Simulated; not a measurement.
Run report: Si2H6BrOF, molecular dynamics (part 1 of 3)

Si2H6BrOF, computed with RKS PBE-D4/def2-SVP.

It belongs to a series of runs on one base structure; here: dynamics from the highest image of the converged band. Figures and captions count atoms from 1; the log counts them from 0 in places.

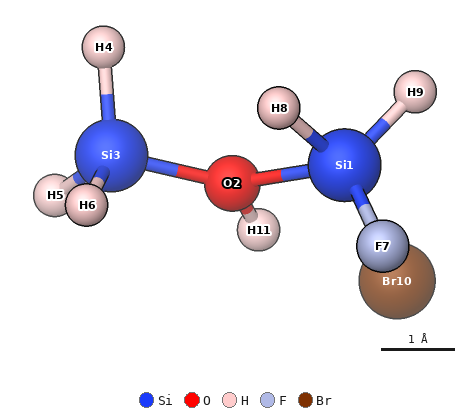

Fig. 1: The starting structure (ball-and-stick view, seen at an oblique angle; atoms are numbered from 1 in the order of the input). Bond lengths as drawn: Br–Si 2.56 Å, F–Si 1.64 Å, H–O 1.04 Å, H–Si 1.49 to 1.52 Å and O–Si 1.75 to 1.88 Å.

Input file
```yaml
crystal:
  periodic: [false, false, false]
  atoms:
    - { symbol: Si, position_ang: [0.045045, -0.338738, 0.035544] }
    - { symbol: O, position_ang: [-0.230942, -0.894955, 1.810688] }
    - { symbol: Si, position_ang: [-1.372162, -0.262752, 2.979529] }
    - { symbol: H, position_ang: [-2.746485, -0.589263, 2.493779] }
    - { symbol: H, position_ang: [-1.02953, -0.996448, 4.237212] }
    - { symbol: H, position_ang: [-1.151527, 1.20952, 3.108106] }
    - { symbol: F, position_ang: [1.063319, 0.881238, -0.364486] }
    - { symbol: H, position_ang: [-1.211644, 0.501778, 0.221925] }
    - { symbol: H, position_ang: [-0.322664, -1.339299, -1.009765] }
    - { symbol: Br, position_ang: [2.090637, -1.771814, 0.611757] }
    - { symbol: H, position_ang: [0.618353, -1.464771, 1.97451] }
basis:
  gaussian: { orbitals: def2-SVP }
hamiltonian:
  xc: pbe
  dispersion: d4
md:
  timestep: 0.5
  n_steps: 200
  ensemble: nve
  temperature: 300.0
  initial_velocities: maxwell_boltzmann
  seed: 5408
```

Command:
```bash
dft run input.yaml --threads 4 --pin off --max-ram 5120MiB --backend cpu --events-out ev --progress --plain --runs-dir out
```

The program's output
```
Engine: dft, aarch64-unknown-linux-gnu
Functional definition: PBE
  parameter kappa = 0.804
  parameter beta = 0.06672455060314922
  exchange = pbe_x(kappa = kappa, mu = beta*pi^2/3)
  correlation = pbe_c(beta = beta)
1376 factors; their error is unknown
mean field evaluation 1: about -90620.2038 eV, gradient 5.2e1 eV
mean field evaluation 2: about -90605.6705 eV, gradient 1.1e2 eV
mean field evaluation 4: about -90624.8627 eV, gradient 5.6e0 eV
mean field evaluation 8: about -90624.9464 eV, gradient 1.4e-1 eV
mean field evaluation 16: about -90624.8189 eV, gradient 1.2e-4 eV
mean field -90624.81893047 eV, -3330.4006679863 hartree, gradient 1.8e-5 eV, S^2 0.000000; 0 other end points of the search recorded, 0 dependent functions left out
the calculation of the forces begins
reference -90624.81896925 eV, -3330.4006694115 hartree; 43, 43 occupied and 83, 83 virtual orbitals, 1376 factors
md step     0: t =     0.00 fs  T =   300.0 K  F+E_penalty+E_count = -90625.09644756 eV  E_kin = 0.349002 eV  conserved = -90624.74744556 eV  (28 SCF iters)
these checks for a lower state are left out or cut short: starts, cluster_reference, orbital_swaps, neighbouring_geometries, increment
1376 factors; their error is unknown
mean field -90624.81512904 eV, -3330.4005282862 hartree, gradient 2.1e-5 eV, S^2 0.000000; 0 other end points of the search recorded, 0 dependent functions left out
the calculation of the forces begins
reference -90624.81516783 eV, -3330.4005297116 hartree; 43, 43 occupied and 83, 83 virtual orbitals, 1376 factors
md step     1: t =     0.50 fs  T =   296.9 K  F+E_penalty+E_count = -90625.09276885 eV  E_kin = 0.345364 eV  conserved = -90624.74740494 eV  (31 SCF iters)
[... from here on the SCF iterations and repeated set-up lines of each step are left out, up to the last step ...]
md step     2: t =     1.00 fs  T =   287.8 K  F+E_penalty+E_count = -90625.08216329 eV  E_kin = 0.334859 eV  conserved = -90624.74730393 eV  (31 SCF iters)
md step     3: t =     1.50 fs  T =   274.2 K  F+E_penalty+E_count = -90625.06619870 eV  E_kin = 0.319037 eV  conserved = -90624.74716157 eV  (31 SCF iters)
md step     4: t =     2.00 fs  T =   258.0 K  F+E_penalty+E_count = -90625.04710773 eV  E_kin = 0.300107 eV  conserved = -90624.74700077 eV  (31 SCF iters)
md step     5: t =     2.50 fs  T =   241.2 K  F+E_penalty+E_count = -90625.02741259 eV  E_kin = 0.280562 eV  conserved = -90624.74685010 eV  (31 SCF iters)
md step     6: t =     3.00 fs  T =   225.9 K  F+E_penalty+E_count = -90625.00949701 eV  E_kin = 0.262765 eV  conserved = -90624.74673201 eV  (30 SCF iters)
md step     7: t =     3.50 fs  T =   213.7 K  F+E_penalty+E_count = -90624.99522395 eV  E_kin = 0.248559 eV  conserved = -90624.74666482 eV  (31 SCF iters)
md step     8: t =     4.00 fs  T =   205.4 K  F+E_penalty+E_count = -90624.98564975 eV  E_kin = 0.238993 eV  conserved = -90624.74665720 eV  (31 SCF iters)
md step     9: t =     4.50 fs  T =   201.3 K  F+E_penalty+E_count = -90624.98089898 eV  E_kin = 0.234194 eV  conserved = -90624.74670509 eV  (31 SCF iters)
md step    10: t =     5.00 fs  T =   200.7 K  F+E_penalty+E_count = -90624.98021984 eV  E_kin = 0.233425 eV  conserved = -90624.74679511 eV  (30 SCF iters)
md step    11: t =     5.50 fs  T =   202.2 K  F+E_penalty+E_count = -90624.98218802 eV  E_kin = 0.235279 eV  conserved = -90624.74690863 eV  (31 SCF iters)
md step    12: t =     6.00 fs  T =   204.6 K  F+E_penalty+E_count = -90624.98500067 eV  E_kin = 0.237975 eV  conserved = -90624.74702574 eV  (31 SCF iters)
md step    13: t =     6.50 fs  T =   206.0 K  F+E_penalty+E_count = -90624.98679527 eV  E_kin = 0.239667 eV  conserved = -90624.74712870 eV  (31 SCF iters)
md step    14: t =     7.00 fs  T =   205.2 K  F+E_penalty+E_count = -90624.98594014 eV  E_kin = 0.238738 eV  conserved = -90624.74720256 eV  (31 SCF iters)
md step    15: t =     7.50 fs  T =   201.2 K  F+E_penalty+E_count = -90624.98127310 eV  E_kin = 0.234036 eV  conserved = -90624.74723680 eV  (31 SCF iters)
md step    16: t =     8.00 fs  T =   193.5 K  F+E_penalty+E_count = -90624.97227544 eV  E_kin = 0.225051 eV  conserved = -90624.74722445 eV  (31 SCF iters)
md step    17: t =     8.50 fs  T =   182.2 K  F+E_penalty+E_count = -90624.95918204 eV  E_kin = 0.212018 eV  conserved = -90624.74716368 eV  (30 SCF iters)
md step    18: t =     9.00 fs  T =   168.4 K  F+E_penalty+E_count = -90624.94301116 eV  E_kin = 0.195953 eV  conserved = -90624.74705861 eV  (29 SCF iters)
md step    19: t =     9.50 fs  T =   153.5 K  F+E_penalty+E_count = -90624.92548994 eV  E_kin = 0.178570 eV  conserved = -90624.74692027 eV  (31 SCF iters)
md step    20: t =    10.00 fs  T =   139.3 K  F+E_penalty+E_count = -90624.90885230 eV  E_kin = 0.162082 eV  conserved = -90624.74677045 eV  (31 SCF iters)
md step    21: t =    10.50 fs  T =   128.0 K  F+E_penalty+E_count = -90624.89549139 eV  E_kin = 0.148853 eV  conserved = -90624.74663818 eV  (30 SCF iters)
md step    22: t =    11.00 fs  T =   121.2 K  F+E_penalty+E_count = -90624.88750778 eV  E_kin = 0.140955 eV  conserved = -90624.74655285 eV  (30 SCF iters)
md step    23: t =    11.50 fs  T =   120.1 K  F+E_penalty+E_count = -90624.88624706 eV  E_kin = 0.139710 eV  conserved = -90624.74653698 eV  (25 SCF iters)
md step    24: t =    12.00 fs  T =   124.9 K  F+E_penalty+E_count = -90624.89195214 eV  E_kin = 0.145353 eV  conserved = -90624.74659872 eV  (30 SCF iters)
md step    25: t =    12.50 fs  T =   134.9 K  F+E_penalty+E_count = -90624.90364665 eV  E_kin = 0.156919 eV  conserved = -90624.74672719 eV  (30 SCF iters)
md step    26: t =    13.00 fs  T =   148.2 K  F+E_penalty+E_count = -90624.91930381 eV  E_kin = 0.172408 eV  conserved = -90624.74689537 eV  (30 SCF iters)
md step    27: t =    13.50 fs  T =   162.6 K  F+E_penalty+E_count = -90624.93625869 eV  E_kin = 0.189190 eV  conserved = -90624.74706838 eV  (30 SCF iters)
md step    28: t =    14.00 fs  T =   175.8 K  F+E_penalty+E_count = -90624.95174809 eV  E_kin = 0.204534 eV  conserved = -90624.74721390 eV  (30 SCF iters)
md step    29: t =    14.50 fs  T =   185.8 K  F+E_penalty+E_count = -90624.96343105 eV  E_kin = 0.216125 eV  conserved = -90624.74730600 eV  (30 SCF iters)
md step    30: t =    15.00 fs  T =   191.2 K  F+E_penalty+E_count = -90624.96978844 eV  E_kin = 0.222455 eV  conserved = -90624.74733327 eV  (30 SCF iters)
md step    31: t =    15.50 fs  T =   191.7 K  F+E_penalty+E_count = -90624.97032406 eV  E_kin = 0.223029 eV  conserved = -90624.74729536 eV  (30 SCF iters)
md step    32: t =    16.00 fs  T =   187.7 K  F+E_penalty+E_count = -90624.96557129 eV  E_kin = 0.218368 eV  conserved = -90624.74720364 eV  (30 SCF iters)
md step    33: t =    16.50 fs  T =   180.4 K  F+E_penalty+E_count = -90624.95692041 eV  E_kin = 0.209843 eV  conserved = -90624.74707728 eV  (30 SCF iters)
md step    34: t =    17.00 fs  T =   171.4 K  F+E_penalty+E_count = -90624.94631474 eV  E_kin = 0.199374 eV  conserved = -90624.74694068 eV  (30 SCF iters)
md step    35: t =    17.50 fs  T =   162.5 K  F+E_penalty+E_count = -90624.93586801 eV  E_kin = 0.189049 eV  conserved = -90624.74681891 eV  (31 SCF iters)
md step    36: t =    18.00 fs  T =   155.4 K  F+E_penalty+E_count = -90624.92747244 eV  E_kin = 0.180739 eV  conserved = -90624.74673344 eV  (30 SCF iters)
md step    37: t =    18.50 fs  T =   151.1 K  F+E_penalty+E_count = -90624.92246725 eV  E_kin = 0.175770 eV  conserved = -90624.74669693 eV  (30 SCF iters)
md step    38: t =    19.00 fs  T =   150.2 K  F+E_penalty+E_count = -90624.92143398 eV  E_kin = 0.174722 eV  conserved = -90624.74671178 eV  (28 SCF iters)
md step    39: t =    19.50 fs  T =   152.5 K  F+E_penalty+E_count = -90624.92415094 eV  E_kin = 0.177380 eV  conserved = -90624.74677092 eV  (30 SCF iters)
md step    40: t =    20.00 fs  T =   157.2 K  F+E_penalty+E_count = -90624.92970002 eV  E_kin = 0.182840 eV  conserved = -90624.74686016 eV  (30 SCF iters)
md step    41: t =    20.50 fs  T =   163.1 K  F+E_penalty+E_count = -90624.93668407 eV  E_kin = 0.189722 eV  conserved = -90624.74696252 eV  (30 SCF iters)
md step    42: t =    21.00 fs  T =   168.8 K  F+E_penalty+E_count = -90624.94349106 eV  E_kin = 0.196430 eV  conserved = -90624.74706125 eV  (30 SCF iters)
md step    43: t =    21.50 fs  T =   173.1 K  F+E_penalty+E_count = -90624.94855299 eV  E_kin = 0.201408 eV  conserved = -90624.74714505 eV  (30 SCF iters)
md step    44: t =    22.00 fs  T =   174.8 K  F+E_penalty+E_count = -90624.95055292 eV  E_kin = 0.203350 eV  conserved = -90624.74720308 eV  (30 SCF iters)
md step    45: t =    22.50 fs  T =   173.1 K  F+E_penalty+E_count = -90624.94859005 eV  E_kin = 0.201361 eV  conserved = -90624.74722921 eV  (30 SCF iters)
md step    46: t =    23.00 fs  T =   167.7 K  F+E_penalty+E_count = -90624.94229175 eV  E_kin = 0.195074 eV  conserved = -90624.74721765 eV  (30 SCF iters)
md step    47: t =    23.50 fs  T =   158.8 K  F+E_penalty+E_count = -90624.93189472 eV  E_kin = 0.184729 eV  conserved = -90624.74716587 eV  (30 SCF iters)
md step    48: t =    24.00 fs  T =   147.2 K  F+E_penalty+E_count = -90624.91827952 eV  E_kin = 0.171204 eV  conserved = -90624.74707524 eV  (30 SCF iters)
md step    49: t =    24.50 fs  T =   134.1 K  F+E_penalty+E_count = -90624.90293897 eV  E_kin = 0.155985 eV  conserved = -90624.74695354 eV  (30 SCF iters)
md step    50: t =    25.00 fs  T =   121.2 K  F+E_penalty+E_count = -90624.88784569 eV  E_kin = 0.141028 eV  conserved = -90624.74681742 eV  (30 SCF iters)
md step    51: t =    25.50 fs  T =   110.5 K  F+E_penalty+E_count = -90624.87519044 eV  E_kin = 0.128501 eV  conserved = -90624.74668905 eV  (30 SCF iters)
md step    52: t =    26.00 fs  T =   103.5 K  F+E_penalty+E_count = -90624.86701303 eV  E_kin = 0.120417 eV  conserved = -90624.74659592 eV  (30 SCF iters)
md step    53: t =    26.50 fs  T =   101.6 K  F+E_penalty+E_count = -90624.86477897 eV  E_kin = 0.118217 eV  conserved = -90624.74656166 eV  (30 SCF iters)
md step    54: t =    27.00 fs  T =   105.2 K  F+E_penalty+E_count = -90624.86901944 eV  E_kin = 0.122422 eV  conserved = -90624.74659769 eV  (30 SCF iters)
md step    55: t =    27.50 fs  T =   113.9 K  F+E_penalty+E_count = -90624.87915437 eV  E_kin = 0.132453 eV  conserved = -90624.74670095 eV  (30 SCF iters)
md step    56: t =    28.00 fs  T =   126.1 K  F+E_penalty+E_count = -90624.89356182 eV  E_kin = 0.146712 eV  conserved = -90624.74684995 eV  (30 SCF iters)
md step    57: t =    28.50 fs  T =   140.0 K  F+E_penalty+E_count = -90624.90990084 eV  E_kin = 0.162887 eV  conserved = -90624.74701416 eV  (27 SCF iters)
md step    58: t =    29.00 fs  T =   153.4 K  F+E_penalty+E_count = -90624.92558814 eV  E_kin = 0.178427 eV  conserved = -90624.74716072 eV  (30 SCF iters)
md step    59: t =    29.50 fs  T =   164.2 K  F+E_penalty+E_count = -90624.93830810 eV  E_kin = 0.191046 eV  conserved = -90624.74726248 eV  (29 SCF iters)
md step    60: t =    30.00 fs  T =   171.2 K  F+E_penalty+E_count = -90624.94643727 eV  E_kin = 0.199133 eV  conserved = -90624.74730423 eV  (30 SCF iters)
md step    61: t =    30.50 fs  T =   173.7 K  F+E_penalty+E_count = -90624.94930117 eV  E_kin = 0.202020 eV  conserved = -90624.74728147 eV  (30 SCF iters)
md step    62: t =    31.00 fs  T =   172.0 K  F+E_penalty+E_count = -90624.94724464 eV  E_kin = 0.200043 eV  conserved = -90624.74720210 eV  (30 SCF iters)
md step    63: t =    31.50 fs  T =   167.1 K  F+E_penalty+E_count = -90624.94151493 eV  E_kin = 0.194433 eV  conserved = -90624.74708191 eV  (30 SCF iters)
md step    64: t =    32.00 fs  T =   160.8 K  F+E_penalty+E_count = -90624.93399913 eV  E_kin = 0.187054 eV  conserved = -90624.74694469 eV  (30 SCF iters)
md step    65: t =    32.50 fs  T =   154.8 K  F+E_penalty+E_count = -90624.92685486 eV  E_kin = 0.180038 eV  conserved = -90624.74681721 eV  (30 SCF iters)
md step    66: t =    33.00 fs  T =   150.8 K  F+E_penalty+E_count = -90624.92210139 eV  E_kin = 0.175380 eV  conserved = -90624.74672129 eV  (30 SCF iters)
md step    67: t =    33.50 fs  T =   150.1 K  F+E_penalty+E_count = -90624.92125677 eV  E_kin = 0.174583 eV  conserved = -90624.74667389 eV  (30 SCF iters)
md step    68: t =    34.00 fs  T =   153.3 K  F+E_penalty+E_count = -90624.92507778 eV  E_kin = 0.178397 eV  conserved = -90624.74668067 eV  (30 SCF iters)
md step    69: t =    34.50 fs  T =   160.5 K  F+E_penalty+E_count = -90624.93346427 eV  E_kin = 0.186727 eV  conserved = -90624.74673688 eV  (30 SCF iters)
md step    70: t =    35.00 fs  T =   170.8 K  F+E_penalty+E_count = -90624.94552835 eV  E_kin = 0.198699 eV  conserved = -90624.74682963 eV  (30 SCF iters)
md step    71: t =    35.50 fs  T =   183.0 K  F+E_penalty+E_count = -90624.95979377 eV  E_kin = 0.212851 eV  conserved = -90624.74694243 eV  (30 SCF iters)
md step    72: t =    36.00 fs  T =   195.5 K  F+E_penalty+E_count = -90624.97445945 eV  E_kin = 0.227402 eV  conserved = -90624.74705732 eV  (30 SCF iters)
md step    73: t =    36.50 fs  T =   206.7 K  F+E_penalty+E_count = -90624.98767350 eV  E_kin = 0.240511 eV  conserved = -90624.74716236 eV  (30 SCF iters)
md step    74: t =    37.00 fs  T =   215.3 K  F+E_penalty+E_count = -90624.99775706 eV  E_kin = 0.250512 eV  conserved = -90624.74724522 eV  (30 SCF iters)
md step    75: t =    37.50 fs  T =   220.1 K  F+E_penalty+E_count = -90625.00338980 eV  E_kin = 0.256092 eV  conserved = -90624.74729771 eV  (30 SCF iters)
md step    76: t =    38.00 fs  T =   220.4 K  F+E_penalty+E_count = -90625.00374672 eV  E_kin = 0.256433 eV  conserved = -90624.74731410 eV  (28 SCF iters)
md step    77: t =    38.50 fs  T =   216.0 K  F+E_penalty+E_count = -90624.99860241 eV  E_kin = 0.251315 eV  conserved = -90624.74728756 eV  (30 SCF iters)
md step    78: t =    39.00 fs  T =   207.3 K  F+E_penalty+E_count = -90624.98841439 eV  E_kin = 0.241196 eV  conserved = -90624.74721852 eV  (30 SCF iters)
md step    79: t =    39.50 fs  T =   195.3 K  F+E_penalty+E_count = -90624.97433670 eV  E_kin = 0.227228 eV  conserved = -90624.74710880 eV  (29 SCF iters)
md step    80: t =    40.00 fs  T =   181.5 K  F+E_penalty+E_count = -90624.95815416 eV  E_kin = 0.211182 eV  conserved = -90624.74697171 eV  (30 SCF iters)
md step    81: t =    40.50 fs  T =   167.8 K  F+E_penalty+E_count = -90624.94206989 eV  E_kin = 0.195241 eV  conserved = -90624.74682886 eV  (30 SCF iters)
md step    82: t =    41.00 fs  T =   156.1 K  F+E_penalty+E_count = -90624.92835418 eV  E_kin = 0.181645 eV  conserved = -90624.74670958 eV  (30 SCF iters)
md step    83: t =    41.50 fs  T =   148.1 K  F+E_penalty+E_count = -90624.91889133 eV  E_kin = 0.172249 eV  conserved = -90624.74664227 eV  (30 SCF iters)
md step    84: t =    42.00 fs  T =   144.5 K  F+E_penalty+E_count = -90624.91473930 eV  E_kin = 0.168093 eV  conserved = -90624.74664594 eV  (30 SCF iters)
md step    85: t =    42.50 fs  T =   145.4 K  F+E_penalty+E_count = -90624.91583864 eV  E_kin = 0.169115 eV  conserved = -90624.74672351 eV  (30 SCF iters)
md step    86: t =    43.00 fs  T =   149.7 K  F+E_penalty+E_count = -90624.92097890 eV  E_kin = 0.174121 eV  conserved = -90624.74685745 eV  (30 SCF iters)
md step    87: t =    43.50 fs  T =   155.6 K  F+E_penalty+E_count = -90624.92806032 eV  E_kin = 0.181044 eV  conserved = -90624.74701676 eV  (30 SCF iters)
md step    88: t =    44.00 fs  T =   161.1 K  F+E_penalty+E_count = -90624.93457462 eV  E_kin = 0.187410 eV  conserved = -90624.74716494 eV  (30 SCF iters)
md step    89: t =    44.50 fs  T =   164.1 K  F+E_penalty+E_count = -90624.93817507 eV  E_kin = 0.190904 eV  conserved = -90624.74727094 eV  (30 SCF iters)
```

The PBE-D4/def2-SVP dynamics run behind this (11 atoms in its input) needed 4.9 min (wall time) on 4 threads of Arm Neoverse V1, with a peak memory of 0.18 GiB. The host was shared, so the time is rough. The program was a development build.
